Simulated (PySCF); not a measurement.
**C2BrF5: excited-state calculation**

- system: C2BrF5 (bromopentafluoroethane)
- method: TDDFT PBE0/def2-SVPD, vertical, gas phase, core orbitals frozen in the response (PySCF 2.14.0)

Some settings of this run were made unusual or wrong on purpose. The geometry comes from this level: GFN2-xTB.

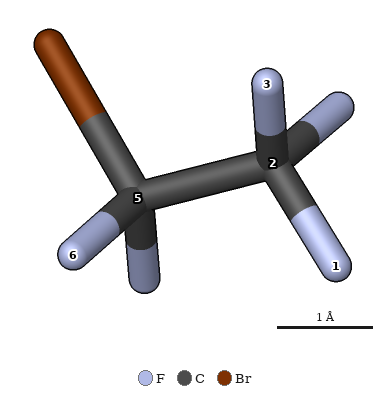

Figure 1. The input geometry (stick view, seen at a tilt; atoms are numbered from 1 in the order of the input). Bond lengths as drawn: Br–C 1.94 Å, C–C 1.55 Å and C–F 1.33 Å.

The input
```
{"job": {"kind": "uv", "xc": "PBE0", "basis": "def2-SVPD", "nstates": 3, "ntriplets": 0, "tda": false, "scf": {"conv": 1e-15, "max_cycle": 97}}, "charge": 0, "multiplicity": 1}
F     -1.609267    -0.310329    -0.801735
C     -0.769370    -0.041716     0.192254
F     -1.121037     1.120970     0.730045
F     -0.904952    -0.986078     1.116638
C      0.691063     0.014423    -0.314706
F      0.814715     0.954602    -1.250842
F      1.031028    -1.152623    -0.860703
Br     1.876877     0.410163     1.164484
```

The first line tells a small driver script what to run in PySCF; the rest is the geometry in Å.

Run on 1 CPU thread, shared host.

Run as:
```bash
OMP_NUM_THREADS=1 python <driver script> task.json out
```

Output
```
final grid: 93512 points
cycle   1  E = -3147.7935089057  dE =  3.759e-01  |g| = 1.105e+00  |ddm| = 3.589e+00
cycle   2  E = -3147.4112833832  dE =  3.822e-01  |g| = 1.891e+00  |ddm| = 2.481e+00
cycle   3  E = -3148.0178965789  dE = -6.066e-01  |g| = 7.575e-02  |ddm| = 1.568e+00
cycle   4  E = -3148.0184596312  dE = -5.631e-04  |g| = 4.595e-02  |ddm| = 1.323e-01
cycle   5  E = -3148.0188604174  dE = -4.008e-04  |g| = 1.174e-02  |ddm| = 5.925e-02
cycle   6  E = -3148.0188869664  dE = -2.655e-05  |g| = 1.299e-03  |ddm| = 1.273e-02
cycle   7  E = -3148.0188872636  dE = -2.972e-07  |g| = 3.228e-04  |ddm| = 1.736e-03
cycle   8  E = -3148.0188872851  dE = -2.146e-08  |g| = 1.052e-04  |ddm| = 6.199e-04
cycle   9  E = -3148.0188872871  dE = -1.990e-09  |g| = 3.008e-05  |ddm| = 1.287e-04
cycle  10  E = -3148.0188872872  dE = -1.801e-10  |g| = 8.942e-06  |ddm| = 3.449e-05
cycle  11  E = -3148.0188872873  dE = -9.095e-12  |g| = 2.218e-06  |ddm| = 1.163e-05
cycle  12  E = -3148.0188872873  dE = -7.276e-12  |g| = 6.457e-07  |ddm| = 2.941e-06
cycle  13  E = -3148.0188872873  dE =  6.366e-12  |g| = 3.506e-07  |ddm| = 1.061e-06
cycle  14  E = -3148.0188872873  dE =  1.819e-12  |g| = 5.526e-08  |ddm| = 4.056e-07
cycle  15  E = -3148.0188872873  dE = -1.819e-12  |g| = 2.044e-08  |ddm| = 1.191e-07
cycle  16  E = -3148.0188872873  dE =  4.547e-12  |g| = 8.657e-09  |ddm| = 2.117e-08
cycle  17  E = -3148.0188872873  dE =  0.000e+00  |g| = 4.222e-09  |ddm| = 7.566e-09
converged SCF energy = -3148.0188872873

Static polarisability (au): isotropic 51.059, principal 45.711 46.616 60.849

Singlet excitations
state   eV       nm        f      main configurations
  1   6.2489    198.4   0.00004   H->L 0.99
  2   6.2767    197.5   0.00114   H-1->L 0.99
  3   8.4782    146.2   0.12877   H-2->L 0.79, H->L+2 0.13
```

Outcome

```csv
quantity,value
outcome,converged
total energy,−3148.018887 hartree
HOMO,−9.33 eV
LUMO,−1.38 eV
dipole moment,0.58 D
mean polarisability,51.06 a.u.
lowest excitation,6.25 eV
wall time,39 s
peak memory,0.85 GiB
```

Some settings of this run were drawn to be unusual or wrong. It converged; results that depend on the unusual settings are not reference values. Spin–orbit coupling is left out, which matters for the heavy atoms.

Hardware: one thread of Intel Xeon Platinum 8259CL. The machine was shared with other jobs.
